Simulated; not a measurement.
**Molecular dynamics, with input and output: CHF$_{3}$ (part 2 of 2)**

Continued. System: CHF$_{3}$. Method: RHF/def2-SVP. One setting was made poor on purpose. It belongs to a series of runs on one base structure; here: dynamics from the start.

Geometry of the input (Å):
```
F  -0.6584  -0.3256  1.0618
C  0.0183  0.0528  0.0064
F  1.0302  -0.7626  -0.1551
F  -0.7606  -0.0357  -1.0426
H  0.3705  1.0711  0.1295
```

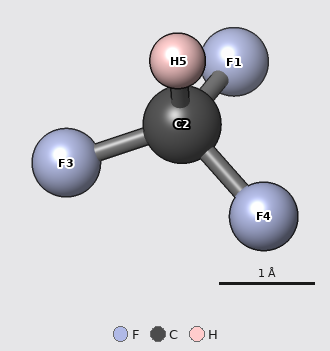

**Figure 1.** The geometry at step 25 of the log (ball-and-stick view, seen at a tilt; atoms are numbered from 1 in the order of the input).

## Trajectory as extended XYZ, continued
```
5
Properties=species:S:1:pos:R:3:forces:R:3 step=10 time_fs=20.0 energy=-9156.59181 temperature=231.3
F    -0.6228   -0.3366    1.1263   -0.7766   0.2173  -1.2666
C    -0.0338    0.0605    0.0123    1.4889  -0.7098  -0.0397
F     0.9830   -0.7562   -0.1651    0.4835   0.2677   0.3681
F    -0.7109   -0.0366   -1.1002   -1.4945  -0.1531   0.6760
H     0.2736    1.0831    0.1179    0.2987   0.3780   0.2622
5
Properties=species:S:1:pos:R:3:forces:R:3 step=11 time_fs=22.0 energy=-9156.63482 temperature=337.8
F    -0.6259   -0.3344    1.1174   -0.7368  -0.0265  -1.1361
C    -0.0212    0.0567    0.0054    0.8098   0.0636   0.6591
F     0.9859   -0.7562   -0.1618    0.7391   0.1273   0.1635
F    -0.7183   -0.0368   -1.0926   -1.1752  -0.0771   0.5456
H     0.2643    1.0921    0.1640    0.3630  -0.0872  -0.2321
5
Properties=species:S:1:pos:R:3:forces:R:3 step=12 time_fs=24.0 energy=-9156.65152 temperature=388.5
F    -0.6304   -0.3324    1.1061   -0.6508  -0.2123  -0.9535
C    -0.0060    0.0530    0.0007    0.0086   0.7996   1.1371
F     0.9903   -0.7559   -0.1583    1.0238  -0.1128  -0.0403
F    -0.7280   -0.0372   -1.0839   -0.7508   0.0140   0.5113
H     0.2688    1.0977    0.2013    0.3691  -0.4885  -0.6546
5
Properties=species:S:1:pos:R:3:forces:R:3 step=13 time_fs=26.0 energy=-9156.67824 temperature=457.0
F    -0.6363   -0.3307    1.0929   -0.5150  -0.2634  -0.7094
C     0.0093    0.0519   -0.0004   -0.8320   0.6774   1.1071
F     0.9968   -0.7558   -0.1548    1.2079  -0.3528  -0.1940
F    -0.7392   -0.0375   -1.0742   -0.2908   0.1103   0.5405
H     0.2875    1.0846    0.2135    0.4300  -0.1715  -0.7442
5
Properties=species:S:1:pos:R:3:forces:R:3 step=14 time_fs=28.0 energy=-9156.71731 temperature=555.9
F    -0.6432   -0.3296    1.0783   -0.3302  -0.1616  -0.4067
C     0.0218    0.0530    0.0020   -1.3932   0.0178   0.6286
F     1.0057   -0.7565   -0.1517    1.1718  -0.5112  -0.2667
F    -0.7510   -0.0376   -1.0634    0.1268   0.1914   0.5675
H     0.3226    1.0649    0.1972    0.4248   0.4637  -0.5227
5
Properties=species:S:1:pos:R:3:forces:R:3 step=15 time_fs=30.0 energy=-9156.75434 temperature=643.7
F    -0.6508   -0.3288    1.0628   -0.1243   0.0276  -0.0359
C     0.0299    0.0542    0.0065   -1.2756  -0.0292   0.0128
F     1.0170   -0.7582   -0.1491    0.8844  -0.5592  -0.2548
F    -0.7626   -0.0374   -1.0514    0.4384   0.2247   0.5186
H     0.3740    1.0630    0.1609    0.0771   0.3362  -0.2407
5
Properties=species:S:1:pos:R:3:forces:R:3 step=16 time_fs=32.0 energy=-9156.74954 temperature=631.7
F    -0.6586   -0.3279    1.0473    0.0514   0.1957   0.4175
C     0.0339    0.0553    0.0111   -0.6012   0.4026  -0.6429
F     1.0300   -0.7610   -0.1471    0.4097  -0.4744  -0.1820
F    -0.7732   -0.0366   -1.0384    0.6298   0.2112   0.3444
H     0.4284    1.0740    0.1153   -0.4896  -0.3351   0.0631
5
Properties=species:S:1:pos:R:3:forces:R:3 step=17 time_fs=34.0 energy=-9156.70520 temperature=525.0
F    -0.6663   -0.3267    1.0326    0.1980   0.2969   0.8937
C     0.0360    0.0576    0.0135   -0.0304   0.2247  -1.2112
F     1.0440   -0.7648   -0.1454   -0.1287  -0.2666  -0.0962
F    -0.7826   -0.0355   -1.0246    0.7191   0.1764   0.0170
H     0.4640    1.0722    0.0722   -0.7580  -0.4313   0.3967
5
Properties=species:S:1:pos:R:3:forces:R:3 step=18 time_fs=36.0 energy=-9156.66086 temperature=410.2
F    -0.6737   -0.3248    1.0198    0.3563   0.3293   1.2857
C     0.0380    0.0607    0.0121    0.0649  -0.7154  -1.3969
F     1.0576   -0.7692   -0.1439   -0.6206   0.0180  -0.0467
F    -0.7905   -0.0340   -1.0108    0.7276   0.1261  -0.4670
H     0.4706    1.0538    0.0443   -0.5282   0.2420   0.6249
5
Properties=species:S:1:pos:R:3:forces:R:3 step=19 time_fs=38.0 energy=-9156.62320 temperature=318.2
F    -0.6803   -0.3223    1.0095    0.5280   0.2629   1.5335
C     0.0401    0.0615    0.0062   -0.0205  -1.3986  -1.0401
F     1.0700   -0.7735   -0.1425   -1.0231   0.3365  -0.0605
F    -0.7970   -0.0322   -0.9980    0.6793   0.0506  -1.0699
H     0.4569    1.0447    0.0403   -0.1638   0.7486   0.6370
5
Properties=species:S:1:pos:R:3:forces:R:3 step=20 time_fs=40.0 energy=-9156.60863 temperature=269.9
F    -0.6858   -0.3193    1.0024    0.6781   0.0753   1.6393
C     0.0422    0.0578   -0.0031    0.1773  -0.7241  -0.1972
F     1.0803   -0.7771   -0.1413   -1.3250   0.6199  -0.1350
F    -0.8020   -0.0303   -0.9874    0.6033  -0.0505  -1.7047
H     0.4370    1.0642    0.0607   -0.1338   0.0794   0.3975
5
Properties=species:S:1:pos:R:3:forces:R:3 step=21 time_fs=42.0 energy=-9156.57173 temperature=180.8
F    -0.6899   -0.3161    0.9986    0.7932  -0.1728   1.6244
C     0.0449    0.0517   -0.0130    0.2505   0.2430   0.8384
F     1.0880   -0.7794   -0.1403   -1.5042   0.8008  -0.2406
F    -0.8059   -0.0286   -0.9802    0.5516  -0.1457  -2.2257
H     0.4120    1.0868    0.0963   -0.0911  -0.7253   0.0035
5
Properties=species:S:1:pos:R:3:forces:R:3 step=22 time_fs=44.0 energy=-9156.53792 temperature=96.0
F    -0.6925   -0.3132    0.9981    0.8523  -0.4127   1.5349
C     0.0484    0.0465   -0.0202   -0.1246   0.3458   1.5848
F     1.0925   -0.7802   -0.1398   -1.5521   0.8540  -0.3359
F    -0.8086   -0.0271   -0.9775    0.5896  -0.2033  -2.4708
H     0.3835    1.0817    0.1321    0.2348  -0.5838  -0.3130
5
Properties=species:S:1:pos:R:3:forces:R:3 step=23 time_fs=46.0 energy=-9156.52461 temperature=64.4
F    -0.6933   -0.3112    1.0007    0.8415  -0.5938   1.4092
C     0.0515    0.0423   -0.0223   -0.7480  -0.2964   1.7302
F     1.0940   -0.7792   -0.1400   -1.4906   0.7702  -0.3876
F    -0.8101   -0.0260   -0.9799    0.7440  -0.2167  -2.3454
H     0.3639    1.0541    0.1558    0.6531   0.3366  -0.4064
5
Properties=species:S:1:pos:R:3:forces:R:3 step=24 time_fs=48.0 energy=-9156.55075 temperature=133.5
F    -0.6924   -0.3104    1.0061    0.7846  -0.6664   1.2472
C     0.0522    0.0372   -0.0188   -1.0477  -0.2872   1.4319
F     1.0924   -0.7766   -0.1410   -1.3572   0.5292  -0.3822
F    -0.8102   -0.0254   -0.9870    0.9588  -0.2148  -1.8799
H     0.3694    1.0395    0.1640    0.6614   0.6391  -0.4171
5
Properties=species:S:1:pos:R:3:forces:R:3 step=25 time_fs=50.0 energy=-9156.61592 temperature=288.7
F    -0.6899   -0.3109    1.0142    0.7012  -0.6183   1.0578
C     0.0495    0.0312   -0.0108   -0.7698   0.8374   0.8770
F     1.0880   -0.7729   -0.1427   -1.1888   0.1705  -0.3196
F    -0.8082   -0.0252   -0.9979    1.1432  -0.2237  -1.1971
H     0.4002    1.0493    0.1563    0.1142  -0.1659  -0.4181
5
Properties=species:S:1:pos:R:3:forces:R:3 step=26 time_fs=52.0 energy=-9156.65796 temperature=400.4
F    -0.6860   -0.3127    1.0243    0.5884  -0.4800   0.8681
C     0.0443    0.0278    0.0001   -0.3902   1.5004  -0.0061
F     1.0812   -0.7689   -0.1451   -1.0114  -0.1909  -0.2104
F    -0.8040   -0.0255   -1.0113    1.2320  -0.2279  -0.4478
H     0.4354    1.0528    0.1325   -0.4187  -0.6017  -0.2038
5
Properties=species:S:1:pos:R:3:forces:R:3 step=27 time_fs=54.0 energy=-9156.68406 temperature=463.9
F    -0.6808   -0.3155    1.0362    0.4656  -0.2855   0.6575
C     0.0379    0.0293    0.0110   -0.2800   0.9901  -0.9749
F     1.0724   -0.7653   -0.1479   -0.8333  -0.4633  -0.0808
F    -0.7972   -0.0262   -1.0256    1.1866  -0.2151   0.2224
H     0.4545    1.0333    0.1009   -0.5389  -0.0262   0.1757
5
Properties=species:S:1:pos:R:3:forces:R:3 step=28 time_fs=56.0 energy=-9156.68246 temperature=470.4
F    -0.6748   -0.3189    1.0495    0.3607  -0.0803   0.3733
C     0.0306    0.0340    0.0187   -0.3571  -0.0390  -1.6190
F     1.0619   -0.7627   -0.1509   -0.6646  -0.5741   0.0392
F    -0.7880   -0.0274   -1.0394    1.0070  -0.1969   0.7152
H     0.4530    1.0127    0.0761   -0.3460   0.8903   0.4913
5
Properties=species:S:1:pos:R:3:forces:R:3 step=29 time_fs=58.0 energy=-9156.70280 temperature=519.4
F    -0.6680   -0.3224    1.0635    0.2648   0.0638  -0.0010
C     0.0221    0.0385    0.0212   -0.0839  -0.0396  -1.6757
F     1.0500   -0.7612   -0.1538   -0.5142  -0.4831   0.1251
F    -0.7768   -0.0290   -1.0518    0.7224  -0.1913   0.9901
H     0.4383    1.0262    0.0701   -0.3889   0.6502   0.5615
5
Properties=species:S:1:pos:R:3:forces:R:3 step=30 time_fs=60.0 energy=-9156.73334 temperature=593.2
F    -0.6607   -0.3258    1.0775    0.1705   0.1341  -0.4408
C     0.0134    0.0430    0.0183    0.3248   0.6391  -1.1625
F     1.0371   -0.7607   -0.1565   -0.3484  -0.2406   0.1649
F    -0.7641   -0.0309   -1.0621    0.3683  -0.1798   1.0450
H     0.4087    1.0647    0.0855   -0.5151  -0.3527   0.3934
5
Properties=species:S:1:pos:R:3:forces:R:3 step=31 time_fs=62.0 energy=-9156.74266 temperature=615.9
F    -0.6530   -0.3289    1.0906    0.0654   0.1591  -0.8750
C     0.0057    0.0494    0.0117    0.3487   0.5997  -0.3050
F     1.0234   -0.7606   -0.1588   -0.1229   0.0543   0.1670
F    -0.7507   -0.0332   -1.0704   -0.0353  -0.1338   0.9022
H     0.3593    1.0896    0.1160   -0.2560  -0.6793   0.1107
5
Properties=species:S:1:pos:R:3:forces:R:3 step=32 time_fs=64.0 energy=-9156.71860 temperature=549.8
F    -0.6452   -0.3317    1.1020   -0.0831   0.1401  -1.2039
C    -0.0009    0.0578    0.0041    0.0740  -0.3593   0.5485
F     1.0095   -0.7605   -0.1608    0.1671   0.3219   0.1559
F    -0.7373   -0.0358   -1.0768   -0.4666  -0.0515   0.6291
H     0.3002    1.0885    0.1508    0.3087  -0.0513  -0.1297
5
Properties=species:S:1:pos:R:3:forces:R:3 step=33 time_fs=66.0 energy=-9156.64750 temperature=380.1
F    -0.6375   -0.3342    1.1109   -0.2796   0.0922  -1.3810
C    -0.0072    0.0651   -0.0017   -0.0558  -1.1533   1.1963
F     0.9960   -0.7597   -0.1625    0.5025   0.4769   0.1543
F    -0.7249   -0.0385   -1.0819   -0.8925   0.0436   0.3361
H     0.2528    1.0854    0.1806    0.7253   0.5406  -0.3057
5
Properties=species:S:1:pos:R:3:forces:R:3 step=34 time_fs=68.0 energy=-9156.59261 temperature=237.6
F    -0.6304   -0.3365    1.1170   -0.4884   0.0758  -1.4287
C    -0.0137    0.0686   -0.0037    0.2265  -0.6792   1.6377
F     0.9835   -0.7580   -0.1638    0.8622   0.4494   0.1730
F    -0.7143   -0.0411   -1.0864   -1.2716   0.1269   0.1393
H     0.2333    1.1031    0.1987    0.6713   0.0271  -0.5214
5
Properties=species:S:1:pos:R:3:forces:R:3 step=35 time_fs=70.0 energy=-9156.56284 temperature=163.5
F    -0.6244   -0.3387    1.1201   -0.6852   0.1353  -1.3551
C    -0.0195    0.0700   -0.0004    0.6021   0.0062   1.5690
F     0.9727   -0.7553   -0.1648    1.2154   0.2706   0.2187
F    -0.7063   -0.0435   -1.0905   -1.5431   0.2071   0.1364
H     0.2394    1.1217    0.1968    0.4108  -0.6193  -0.5691
5
Properties=species:S:1:pos:R:3:forces:R:3 step=36 time_fs=72.0 energy=-9156.56504 temperature=161.8
F    -0.6197   -0.3406    1.1206   -0.8683   0.2529  -1.1485
C    -0.0234    0.0713    0.0080    0.7879  -0.0959   0.8186
F     0.9644   -0.7521   -0.1654    1.5281   0.0036   0.2846
F    -0.7014   -0.0454   -1.0944   -1.6703   0.2908   0.3446
H     0.2613    1.1167    0.1732    0.2226  -0.4514  -0.2993
5
Properties=species:S:1:pos:R:3:forces:R:3 step=37 time_fs=74.0 energy=-9156.56161 temperature=151.2
F    -0.6167   -0.3419    1.1187   -1.0255   0.3834  -0.8421
C    -0.0247    0.0724    0.0189    0.7780  -0.7182  -0.3076
F     0.9592   -0.7488   -0.1654    1.7735  -0.3188   0.3457
F    -0.6999   -0.0468   -1.0976   -1.6633   0.3621   0.6799
H     0.2916    1.0944    0.1381    0.1373   0.2916   0.1241
5
Properties=species:S:1:pos:R:3:forces:R:3 step=38 time_fs=76.0 energy=-9156.54221 temperature=107.0
F    -0.6159   -0.3425    1.1151   -1.1367   0.4624  -0.5141
C    -0.0235    0.0712    0.0289    0.8440  -0.6696  -1.3036
F     0.9576   -0.7463   -0.1646    1.9310  -0.6538   0.3717
F    -0.7018   -0.0474   -1.0994   -1.5405   0.3996   1.0245
H     0.3273    1.0833    0.1077   -0.0978   0.4613   0.4216
5
Properties=species:S:1:pos:R:3:forces:R:3 step=39 time_fs=78.0 energy=-9156.53797 temperature=99.4
F    -0.6174   -0.3422    1.1104   -1.1645   0.4610  -0.2729
C    -0.0196    0.0678    0.0347    0.9780   0.1446  -1.8747
F     0.9600   -0.7450   -0.1632    1.9795  -0.9020   0.3442
F    -0.7069   -0.0472   -1.0991   -1.3060   0.4055   1.2904
H     0.3592    1.0898    0.0935   -0.4870  -0.1091   0.5130
5
Properties=species:S:1:pos:R:3:forces:R:3 step=40 time_fs=80.0 energy=-9156.57104 temperature=186.0
F    -0.6212   -0.3409    1.1052   -1.0589   0.4171  -0.2192
C    -0.0126    0.0648    0.0344    0.7362   0.5109  -1.8946
F     0.9663   -0.7456   -0.1610    1.9006  -0.9704   0.2621
F    -0.7145   -0.0461   -1.0962   -0.9778   0.3968   1.4180
H     0.3724    1.0921    0.0989   -0.6002  -0.3544   0.4337
```

The run behind this (5 atoms in its input) took 20 s of wall time on one thread of Arm Neoverse V1. Command: `dft run input.yaml --threads 1 --pin off --max-ram 2048MiB --backend cpu --events-out ev --progress --plain --runs-dir out`. The host was shared, and the program was a development build.
